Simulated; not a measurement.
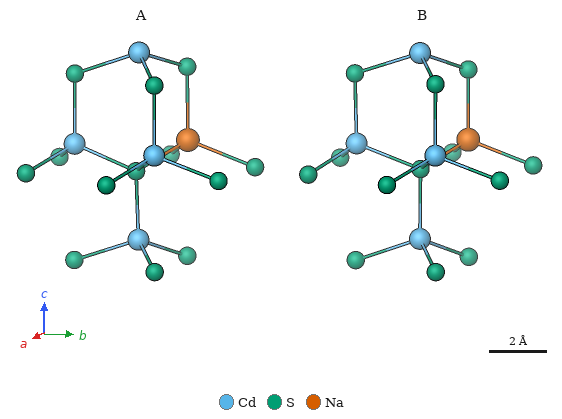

Two geometries of a defect cell of composition Cd₄₇S₄₈Na (cell charge +1), drawn at one scale. One is the start of a relaxation, the other its converged end. The picture is a ball-and-stick view of the atoms within 4.2 Å of the atom that moves most (axes of the cell of the calculation (origin shifted)), seen slightly off an axis.

Computed with an electronic-structure code, DFT, PBEsol, PAW, plane waves. Set-up: plane-wave cutoff 420 eV; k-point mesh 1 × 1 × 1; mesh shifted by (0.25, 0.25, 0.25); collinear spin; atoms relaxed in a fixed cell; force threshold 0.03 eV/Å; at most 80 steps.

Q: Which one is relaxed?

A: Structure A is the relaxed one. After 3 geometry steps the energy has fallen by 0.644 eV per cell of the calculation. The largest force component goes from 0.77 to 0.027 eV/Å. The atom that moves furthest is an S atom (0.17 Å roughly along [2 −1 −1]). By element the largest moves are S 0.17 Å, Cd 0.07 Å, Na 0.03 Å. The lattice vectors keep their values. Among the contacts that change: Na–S 2.500 → 2.667 Å, Na–S 2.516 → 2.648 Å, Na–S 2.537 → 2.643 Å, Na–S 2.554 → 2.647 Å. Among the angles between lasting bonds that change: Cd–S–Na 110.7° → 106.1°, S–Cd–S 111.0° → 107.3°, Cd–S–Cd 108.3° → 111.7°. The program noted that the starting moments weren't kept.

Limits of the set-up: the cell is charged, on a uniform background, and energies carry no finite-size correction.

Time and hardware: the PBEsol relaxation behind this (96 atoms in its input) needed 9.5 s on one NVIDIA GB200 GPU, with 8 threads of Arm Neoverse V2. Launch command: `dft run in.yaml --threads 8 --pin off --max-ram 118750MiB --runs-dir r --events-out ev --progress --plain --backend cuda --devices 0, --max-vram 170GiB`. The host was shared with other jobs. The program was a development build.
